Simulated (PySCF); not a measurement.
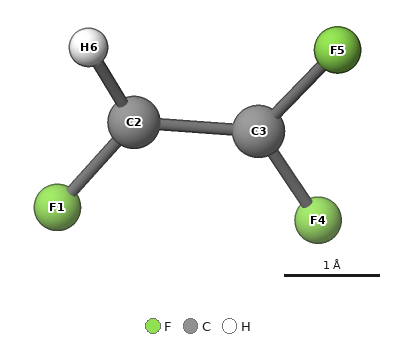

The structure (ball-and-stick view, seen at a tilt; atoms are numbered from 1 in the order of the input).

# Run report: C2HF3, single-point calculation

The run: single-point calculation of C2HF3. Method and program: HF/MINAO, RHF, dispersion D3(0) (PySCF 2.14.0).

The geometry comes from this level: PBE0-D4/def2-TZVP.

## Input file (run.py)
```python
from pyscf import gto, scf

system = gto.Mole()
system.atom = 'mol.xyz'
system.basis = 'minao'
system.charge = 0
system.spin = 0
system.max_memory = 1860
system.verbose = 3
system.build()

myscf = scf.RHF(system)
myscf = myscf.density_fit(auxbasis='def2-universal-jkfit')
myscf.disp = 'd3zero'
myscf.kernel()

energy = myscf.e_tot
print(f'total energy: {energy:.8f} hartree')
```

## File mol.xyz
```
6

F     -0.886000    -0.775600     1.311900
C     -0.353300     0.181600     0.553600
C      0.342700    -0.121300    -0.526600
F      0.577800    -1.334100    -0.955300
F      0.885500     0.787000    -1.303100
H     -0.524600     1.198400     0.873400
```

Machine: 1 thread of Arm Neoverse V1, 24 GiB of memory available, shared host.

Run as:
```bash
OMP_NUM_THREADS=1 python run.py
```

## Log
```
converged SCF energy = -374.243361299004
total energy: -374.24336130 hartree
```

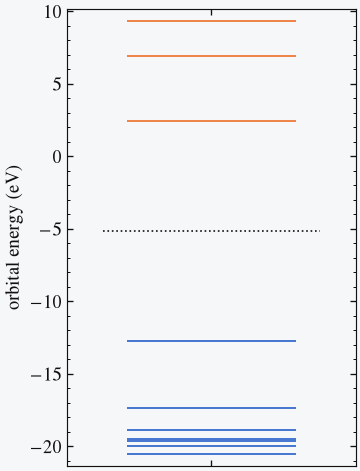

Orbital energies near the frontier; the dotted line parts filled from empty levels, and levels within 0.02 eV of each other stand side by side. Highest filled −12.75 eV, lowest empty 2.42 eV, 15.17 eV apart.

## Results in brief

- outcome: converged
- total energy: −374.243361 hartree
- dispersion energy: −0.002187 hartree
- basis functions: 26
- HOMO: −12.75 eV
- LUMO: 2.42 eV
- dipole moment: 1.39 D
- wall time: 0.85 s
- peak memory: 0.12 GiB
